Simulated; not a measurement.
# From HSE06 to G0W0: SnO2 (2H monolayer)

Wanted: the fundamental gap of SnO2 (2H monolayer) with a many-body correction, and what it costs.

Method: HSE06, then G0W0 on it, plane waves, PAW, in the unnamed code.

### 1. Starting point

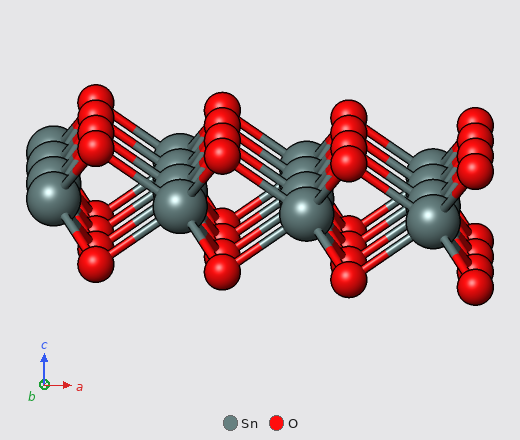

Start, viewed nearly edge on; tin teal, oxygen red. 4×4×1 cells are drawn.

The cell holds 3 atoms: 1 Sn and 2 O. Its edges and angles: a = 3.063 Å, b = 3.063 Å, c = 28.100 Å, α = 90.0°, β = 90.0°, γ = 120.0°. Vacuum lies along c.

Coordinates:

```cif
data_structure
_symmetry_space_group_name_H-M 'P 1'
_symmetry_Int_Tables_number 1
_cell_length_a 3.0634
_cell_length_b 3.0634
_cell_length_c 28.1000
_cell_angle_alpha 90.000
_cell_angle_beta 90.000
_cell_angle_gamma 120.000
_cell_volume 228.37
loop_
_atom_site_label
_atom_site_type_symbol
_atom_site_fract_x
_atom_site_fract_y
_atom_site_fract_z
_atom_site_occupancy
Sn1 Sn 0.33333 0.66667 0.50000 1
O2 O 0.66667 0.33333 0.54345 1
O3 O 0.66667 0.33333 0.45655 1
```

The structure was relaxed with PBEsol. The runs that relaxed it are not among those shown. The Coulomb interaction is cut off across the vacuum.

### 2. The starting point: HSE06

HSE06 mixes in a quarter of exact exchange at short range. Exchange couples all pairs of k points, which makes a full band path dear, so levels are read on the mesh and at chosen points.

This step: DFT, HSE06, plane waves, PAW; PAW set soft_1.

input.yaml reads:

```yaml
crystal:
  lattice:
    - [3.0633657874, 0.0, 0.0]
    - [-1.5316828937, 2.652952593, 0.0]
    - [0.0, 0.0, 28.1]
  atoms:
    - { symbol: Sn, position: [0.3333333333, 0.6666666667, 0.5] }
    - { symbol: O, position: [0.6666666667, 0.3333333333, 0.5434533073] }
    - { symbol: O, position: [0.6666666667, 0.3333333333, 0.4565466927] }
  periodic: [true, true, false]
kpoints:
  mp_grid: { grid: [6, 6, 1] }
  band_path:
    path: [[0.0, 0.0, 0.0], [0.5, 0.0, 0.0], [0.3333333333, 0.3333333333, 0.0]]
    npoints: 1
hamiltonian:
  xc: hse06
  pseudopotentials: { kind: paw, paw: { folder: soft_1 } }
scf:
  occupations: { method: fixed }
  n_extra_bands: 5
  convergence: { dr2_threshold: 1.0e-10 }
output:
  eigenvalues: true
```

Started as:

```
$ dft run input.yaml --threads 8 --pin off --max-ram 17510MiB --backend cpu --events-out ev --progress --plain --runs-dir out
```

Numbers of over 12 decimals in the logs are rounded to 6 here.

What it wrote:

```text
scf.n_extra_bands = 5 over 13 filled bands (N_el = 26.0): the run solves 18 bands
Engine: dft, aarch64-unknown-linux-gnu
Pseudopotentials: kind: paw
Pseudopotential: Sn, paw, valence charge 14, recommended cutoff 420 eV (normal), soft_1/Sn.paw
Pseudopotential: O, paw, valence charge 6, recommended cutoff 420 eV (normal), soft_1/O.paw
Functional definition: HSE06
  parameter a = 0.25
  parameter omega = 0.11/bohr
  exchange = pbe_x - a*pbe_x_sr(omega) + a*exact_x_sr(omega)
  correlation = pbe_c
davidson cushion auto → on  (no smearing: the cushion is to keep the highest requested band from converging to the state above it; pin scf.eigensolver.cushion to override)
Crystal: 3 atoms, lattice volume = 228.368 Å³
Basis set: ecut = 420 eV, 4437 PW (Γ)
Bands: 18, of which v1, the nominal top of the filled ones, is band 13 counted from 1 (12 counted from 0)
Symmetry: 12 space group operations
Space group: P-6m2 (ITA 187), of the structure as read, at distance tolerance 6.1e-5 Å
k-points: 7 of 36 (time reversal used)
Non-local potential: Sn, projectors of the file, l = 0: 2, l = 1: 2, l = 2: 2, l = 3: 1
Non-local potential: O, projectors of the file, l = 0: 2, l = 1: 2, l = 2: 1
PAW form: soft (Blöchl's): semilocal exchange-correlation on the pseudo side does not see the compensation charge
PAW frozen core: Sn, regenerated for the run's functional, and the local potential with it (the file was generated under x = pbe(κ = 0.804, μ = 0.219515), c = pbe(β = 0.066725))
PAW frozen core: O, regenerated for the run's functional, and the local potential with it (the file was generated under x = pbe(κ = 0.804, μ = 0.219515), c = pbe(β = 0.066725))
PAW one-centre angular grid: Sn, 590 points (default); XC on 64 Gauss nodes
PAW one-centre angular grid: O, 110 points (default); XC on 96 Gauss nodes
Initial density: superposition of atomic densities (neutral atoms: chi_scale 0, normalization atom)
Initial wavefunctions: pseudopotential atomic-orbital guess
Functional: x = pbe(κ = 0.804, μ = 0.219515), c = pbe(β = 0.066725), warm-up for x = pbe(κ = 0.804, μ = 0.219515) + 0.25 (exact − pbe) at short range (hse, ω = 0.207870 Å⁻¹), c = pbe(β = 0.066725); HSE06 as pw.x's `hse` composes it (authors' and Libxc's form: `xc: wpbeh`)
iter 1 solved again at ethr=4.32e-2 eV; its pass at ethr=1.00e-1 eV (dr2=1.12e1 eV) is discarded
SCF iter   1: F=—  HF=-7160.073114 eV  |F-HF|=—  |Δ(HF+E_count)|=         —  Δρ=6.43e-2  dr2=1.12e1  ethr=4.32e-2  ⟨swp⟩=4.1  Hψ=724  notcnv=0
preconditioner: auto → none  [insulator: Δε(μ)=2.566 eV  Ē_g=19.749 eV  n_scr=16 (ndim 8)  ℏωp=12.5 eV  f_vac=0.795]
SCF iter   2: F=—  HF=-7158.462536 eV  |F-HF|=—  |Δ(HF+E_count)|=    1.61e0  Δρ=5.33e-2  dr2=5.11e0  ethr=4.29e-2  ⟨swp⟩=4.9  Hψ=376  notcnv=0
iter 3 solved again at ethr=4.29e-4 eV; its pass at ethr=1.97e-2 eV (dr2=1.11e-1 eV) is discarded
SCF iter   3: F=—  HF=-7157.150548 eV  |F-HF|=—  |Δ(HF+E_count)|=    1.31e0  Δρ=1.02e-2  dr2=1.13e-1  ethr=4.29e-4  ⟨swp⟩=4.7  Hψ=672  notcnv=0  defer=11
SCF iter   4: F=—  HF=-7157.137882 eV  |F-HF|=—  |Δ(HF+E_count)|=   1.27e-2  Δρ=1.28e-3  dr2=4.41e-3  ethr=4.29e-4  ⟨swp⟩=3.7  Hψ=312  notcnv=0  defer=4
SCF iter   5: F=—  HF=-7157.136520 eV  |F-HF|=—  |Δ(HF+E_count)|=   1.36e-3  Δρ=4.59e-4  dr2=3.97e-4  ethr=1.70e-5  ⟨swp⟩=5.3  Hψ=391  notcnv=0  defer=6
SCF iter   6: F=—  HF=-7157.136459 eV  |F-HF|=—  |Δ(HF+E_count)|=   6.15e-5  Δρ=1.71e-4  dr2=6.61e-5  ethr=1.53e-6  ⟨swp⟩=4.7  Hψ=411  notcnv=0  defer=5
SCF iter   7: F=-7157.136431 eV  HF=-7157.136434 eV  |F-HF|=3.13e-6  |Δ(HF+E_count)|=   2.50e-5  Δρ=5.40e-5  dr2=6.48e-6  ethr=2.54e-7  ⟨swp⟩=3.9  Hψ=344  notcnv=0  defer=6
SCF 1 stopped early in 7 iterations: F = -7157.136431 eV  dr2 = 6.48e-6
  greatest PAW one-centre occupation: 0.994 electrons in one spin orbital (limit 2), on the Sn atom at site 0 (counted from 0), in its partial waves of l = 2
Initial density: handed on by an earlier stage of this run
Initial wavefunctions: those handed on with the density
Functional: x = pbe(κ = 0.804, μ = 0.219515) + 0.25 (exact − pbe) at short range (hse, ω = 0.207870 Å⁻¹), c = pbe(β = 0.066725); HSE06 as pw.x's `hse` composes it (authors' and Libxc's form: `xc: wpbeh`)
Exchange kernel: α = 0.2500, screened, ω = 0.2079 Å⁻¹, Wigner–Seitz truncation, v(0) = 1043.4080 eV·Å³, q-mesh 6×6×1, nearest image of the exchange supercell L = 18.38 Å, pair-density grid 15×15×135, without the augmentation charges, whose exchange is taken in its separable form by FFT convolution over the k-point mesh (sized by the pseudopotential files, 18×18×192 at the most), smooth part of the exact exchange by density-matrix convolution
Frozen-core exchange: fock
SCF iter   1: F=—  HF=-7160.486339 eV  |F-HF|=—  |Δ(HF+E_count)|=         —  Δρ=4.40e-3  dr2=5.21e-2  ethr=2.49e-7  ⟨swp⟩=14.9  Hψ=890  notcnv=0
preconditioner: auto → none  [insulator: Δε(μ)=2.096 eV  Ē_g=22.132 eV  n_scr=16 (ndim 8)  ℏωp=12.5 eV  f_vac=0.807]
[...]
SCF iter   3: F=—  HF=-7160.482332 eV  |F-HF|=—  |Δ(HF+E_count)|=   1.37e-2  Δρ=4.86e-4  dr2=5.03e-4  ethr=2.49e-7  ⟨swp⟩=6.1  Hψ=581  notcnv=0  defer=7
SCF iter   4: F=—  HF=-7160.482216 eV  |F-HF|=—  |Δ(HF+E_count)|=   1.16e-4  Δρ=1.03e-4  dr2=3.87e-5  ethr=2.49e-7  ⟨swp⟩=4.3  Hψ=429  notcnv=0
SCF iter   5: F=-7160.482368 eV  HF=-7160.482371 eV  |F-HF|=2.46e-6  |Δ(HF+E_count)|=   1.55e-4  Δρ=7.32e-5  dr2=4.81e-6  ethr=9.24e-8  ⟨swp⟩=5.1  Hψ=473  notcnv=0
SCF 2 stopped early in 5 iterations: F = -7160.482368 eV  dr2 = 4.81e-6
  greatest PAW one-centre occupation: 0.995 electrons in one spin orbital (limit 2), on the Sn atom at site 0 (counted from 0), in its partial waves of l = 2
hybrid outer 1: dexx = +1.502e-2 eV, tail = 5.10e-5 eV
Exchange kernel: α = 0.2500, screened, ω = 0.2079 Å⁻¹, Wigner–Seitz truncation, v(0) = 1043.4080 eV·Å³, q-mesh 6×6×1, nearest image of the exchange supercell L = 18.38 Å, pair-density grid 15×15×135, without the augmentation charges, whose exchange is taken in its separable form by FFT convolution over the k-point mesh (sized by the pseudopotential files, 18×18×192 at the most), smooth part of the exact exchange by density-matrix convolution
Frozen-core exchange: fock
SCF iter   1: F=—  HF=-7160.481998 eV  |F-HF|=—  |Δ(HF+E_count)|=         —  Δρ=3.05e-5  dr2=9.92e-7  ethr=9.81e-7  ⟨swp⟩=2.9  Hψ=296  notcnv=0
preconditioner: auto → none  [insulator: Δε(μ)=2.028 eV  Ē_g=22.201 eV  n_scr=16 (ndim 8)  ℏωp=12.5 eV  f_vac=0.809]
SCF iter   2: F=—  HF=-7160.481999 eV  |F-HF|=—  |Δ(HF+E_count)|=   1.27e-6  Δρ=1.31e-5  dr2=1.69e-7  ethr=3.51e-9  ⟨swp⟩=6.4  Hψ=555  notcnv=0  defer=2
SCF iter   3: F=—  HF=-7160.481999 eV  |F-HF|=—  |Δ(HF+E_count)|=   3.80e-8  Δρ=5.77e-6  dr2=2.82e-8  ethr=5.46e-10  ⟨swp⟩=3.9  Hψ=313  notcnv=0  defer=2
SCF iter   4: F=—  HF=-7160.481999 eV  |F-HF|=—  |Δ(HF+E_count)|=   8.77e-8  Δρ=2.14e-6  dr2=5.14e-9  ethr=8.04e-11  ⟨swp⟩=5.4  Hψ=481  notcnv=0  defer=2
iter 5 solved again at ethr=1.00e-12 eV; its pass at ethr=1.84e-11 eV (dr2=1.15e-10 eV) is discarded
SCF iter   5: F=—  HF=-7160.481999 eV  |F-HF|=—  |Δ(HF+E_count)|=   1.50e-9  Δρ=3.09e-7  dr2=1.73e-10  ethr=1.00e-12  ⟨swp⟩=5.3  Hψ=676  notcnv=0
SCF iter   6: F=-7160.481999 eV  HF=-7160.481999 eV  |F-HF|=2.00e-11  |Δ(HF+E_count)|=  9.44e-10  Δρ=1.88e-7  dr2=3.24e-11  ethr=1.00e-12  ⟨swp⟩=7.0  Hψ=451  notcnv=0
SCF 3 converged in 6 iterations: F = -7160.481999 eV  dr2 = 3.24e-11
hybrid outer 2: dexx = +6.192e-7 eV, tail = 1.10e-8 eV, Δε = 2.78e-3 eV (about 5.51e-5 eV left of the loop's levels)
NSCF: frozen V_eff on 3 k-points
hybrid SCF converged: 2 outer / 11 inner (+7 warm-up), last move |dexx| = 6.19e-7 eV, tail = 1.10e-8 eV
Stability not checked: this state was not tested for a lower state beside it, because the functional holds exact exchange (a hybrid, or Hartree-Fock), whose exchange loop this test does not read (fock_operator; see scf.lower_state_search)
Free energy (F): -7160.481999 eV
Frozen-core exchange: fock
Harris-Foulkes:  -7160.481999 eV  (|F-HF|=2.00e-11)
Internal energy: -7160.481999 eV  (E = F + TS)
E sigma→0 (E₀):  -7160.481999 eV
Fermi energy:    -9.758347 eV
--- Per-component energies (eV) ---
  E_band       = -582.072355
  E_kinetic    = 506.414475
  E_local      = -46086.512946  (includes V_loc(G=0)·N_el)
  E_nonlocal   = 244.127619
  E_hartree    = 22740.828660
  E_xc         = -214.855061
  E_vxc        = -209.001056  (∫ρ·V_xc dr)
  E_exx        = -74.913049  (= α·E_x^exact, valence–valence)
  E_paw        = -4679.385935  (= ΣΔE_a)
  E_vpaw       = -368.932881  (= ΣTr[D̂ρ^β])
  E_aug_tail   = 0.001705  (compensation charges beyond the density's cutoff)
  E_ewald      = 20403.606976
  E_core_change = 0.205557  (= ΣΔE_core)
  E_smearing   = -0.000000  (= −TS)
  E_closure    = -0.000000  (closes the sum)
  Σ components = -7160.481999   (vs F -7160.481999, Δ=9.09e-13)
--- Band table (eV; the first three rows and the last of 7) ---
  k-point 0: bands = [... 9 lower, -11.0136, -10.5195, -10.4372, -10.4372, -7.7304, -2.1718, -0.1990, 0.0056, ... 1 higher]
  k-point 1: bands = [... 9 lower, -11.4336, -11.4066, -10.4891, -10.3445, -6.3978, -0.9206, 0.2641, 0.6209, ... 1 higher]
  k-point 2: bands = [... 9 lower, -12.9641, -12.1417, -10.5895, -10.0050, -4.8704, -2.1896, 1.1022, 2.0013, ... 1 higher]
  k-point 6: bands = [... 9 lower, -13.1717, -13.0747, -11.7167, -9.7583, -3.2311, -2.9263, 2.3601, 3.0702, ... 1 higher]
  the weakly bound empty levels are not read free of the cell's end (exact_exchange)
```

Wall time 13 s (8 threads of Arm Neoverse V2, shared host); peak memory 2.4 GiB.

This step gave:

| Quantity | Value |
| --- | --- |
| gap | 2.028 eV |
| valence top at | K |
| conduction bottom at | Γ |
| least direct gap | 2.707 eV |
| cell height | 28.10 Å |
| thickness between outer atoms | 2.442 Å |
| ionisation potential (top face) | 9.758 eV |
| electron affinity (top face) | 7.730 eV |
| exact-exchange fraction | 0.25 |

The gap is indirect, with the least direct gap 0.68 eV higher.

(Continued in part 2 of 2.)

[Paths, hosts, dates, memory and timing lines, banners, echoed tables and standing remarks are left out of the program output.]

[Logs are printed without paths, hosts, clocks, repeated set-up lines and the standing remarks that a program may print on its own settings, such as how far it seeks lower states.]

[Runs of the session that timed out or met a known fault of the program may be left out.]

[Cells called generated may have been cut or substituted from an entry of the Crystallography Open Database or the Materials Project.]

[Hosts, paths, dates, database ids (printed as entryN), source tags and the programs' standing remarks are cut or masked in the printed files.]
